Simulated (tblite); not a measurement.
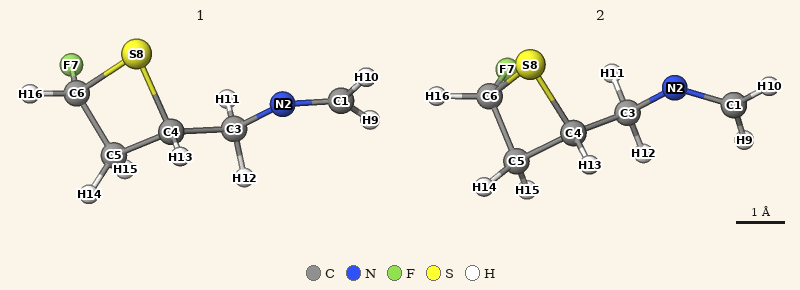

Two geometries of C₅H₈FNS (charge +1, multiplicity 2), drawn at one scale. One is the start of a relaxation, the other its converged end. Style: ball-and-stick. Shown at a tilt.

These are results of GFN2-xTB geometry optimisation, gas phase in tblite, not measurements. 

Q: Which of the two is the end point?

A: Structure 1 is the relaxed one. The largest move after the best rigid fit is that of F7, 0.78 Å. By element the largest moves are F 0.78 Å, H 0.69 Å, S 0.39 Å, N 0.38 Å, C 0.37 Å. Among the contacts that change: C1–N2 1.303 → 1.237 Å, C4–C5 1.482 → 1.533 Å, C6–F7 1.395 → 1.345 Å, C3–C4 1.513 → 1.552 Å. Bond angles that change, for instance: C1–N2–C3 122.6° → 136.7°, N2–C1–H9 114.5° → 124.9°, H9–C1–H10 123.3° → 116.3°. Groups turn about N2–C3 by about 40°. After 83 geometry steps the energy has fallen by 18.4 kcal/mol. The run took 0.49 s on 1 thread of Arm Neoverse V2, with other jobs on the host.
